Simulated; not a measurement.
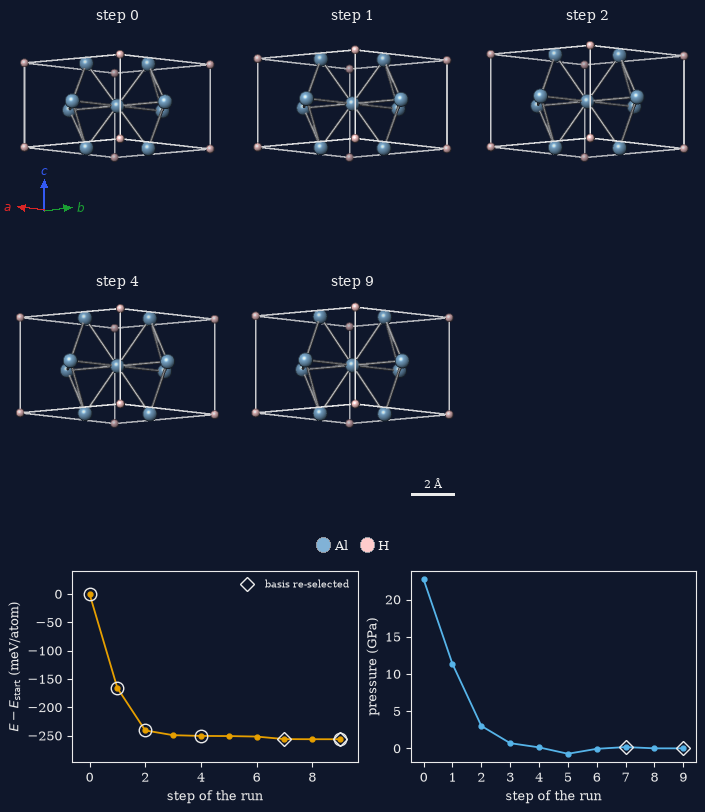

Frames of a relaxation of a crystal of Al$_{5}$H (a generated structure, set up in P6/mmm) (coarse preliminary run), marked on the history of the run. A ball-and-stick model of the cell of the calculation, seen from a free direction.

Theory: DFT PBE, scalar-relativistic, plane waves, PAW.

Input
```yaml
crystal:
  lattice:
    - [5.04416018, 0.0, 0.0]
    - [-2.52208009, 4.36837085, 0.0]
    - [0.0, 0.0, 4.02690992]
  atoms:
    - { symbol: Al, position: [0.0, 0.5, 0.5] }
    - { symbol: Al, position: [0.33333333, 0.66666667, 0.0] }
    - { symbol: Al, position: [0.66666667, 0.33333333, 0.0] }
    - { symbol: Al, position: [0.5, 0.0, 0.5] }
    - { symbol: Al, position: [0.5, 0.5, 0.5] }
    - { symbol: H, position: [0.0, 0.0, 0.0] }
basis:
  ecutwfc: 420
kpoints:
  mp_grid: { grid: [6, 6, 4] }
hamiltonian:
  xc: pbe
scf:
  occupations: { method: gaussian, width: 0.1 }
  lower_state_search: "off"
output:
  forces: true
  stress: true
  eigenvalues: true
relax:
  adjacent_minimum: "off"
  f_tol: 0.04
  max_steps: 70
  cell: { stress_tol: 0.4 }
```

Launched with:
```bash
dft run input.yaml --threads 1 --pin off --max-ram 2560MiB --backend cpu --events-out ev --progress --plain --runs-dir out
```

> Describe the path.

No atom moves by more than 0.005 Å relative to the cell. Cell: a = b 5.044 → 5.257 Å (+4.2 %), c 4.027 → 4.624 Å (+14.8 %). Volume +24.7 %. Near-neighbour distances that change, for instance: Al1–Al2 2.485 → 2.765 Å, Al1–Al4 2.522 → 2.628 Å. Among the angles between lasting bonds that change: Al1–Al3–Al1 108.3° → 113.4°, Al1–Al3–Al4 61.0° → 56.7°, Al1–Al3–Al4 145.9° → 148.2°. The space group stays P6/mmm (No. 191). After 7 accepted moves (9 points after the start) the energy has fallen by 256 meV per atom. All forces vanish by symmetry, so only the cell relaxes. Pressure: 22.69 GPa at the start and 0.01 GPa at the end. At 2 points the geometry stayed and the basis and grid were re-selected for the new cell (energy shift of 4.5 meV per atom at most each time). Energy changes below include the shifts from bases selected anew. From step 0 to 1: volume +8.9 %, energy −166 meV per atom. From step 1 to 2: volume +9.2 %, energy −74.6 meV per atom. From step 2 to 4: volume +4.4 %, energy −9.7 meV per atom. From step 4 to 9: volume +0.5 %, energy −5.8 meV per atom.

| step | E − E(0), meV/atom | pressure, GPa | volume, Å³/atom | note |
| --- | --- | --- | --- | --- |
| 0 | 0.00 | 22.69 | 14.789 |  |
| 1 | -166.10 | 11.35 | 16.101 |  |
| 2 | -240.74 | 3.02 | 17.577 |  |
| 3 | -249.14 | 0.71 | 18.166 |  |
| 4 | -250.47 | 0.14 | 18.351 |  |
| 5 | -250.71 | -0.72 | 18.574 |  |
| 6 | -251.60 | -0.05 | 18.408 |  |
| 7 | -256.07 | 0.18 | 18.408 | same geometry, new basis |
| 8 | -256.27 | 0.01 | 18.442 |  |
| 9 | -256.29 | 0.01 | 18.442 | same geometry, new basis |

Limits of the set-up: the k-point mesh may be coarse for a cell with partly filled bands.

Cost: the PBE cell relaxation behind this (6 atoms in its input) needed 21 s (wall time) on one thread of Arm Neoverse V1, with a peak memory of 0.34 GiB. The host was shared with other jobs. The program was a development build.
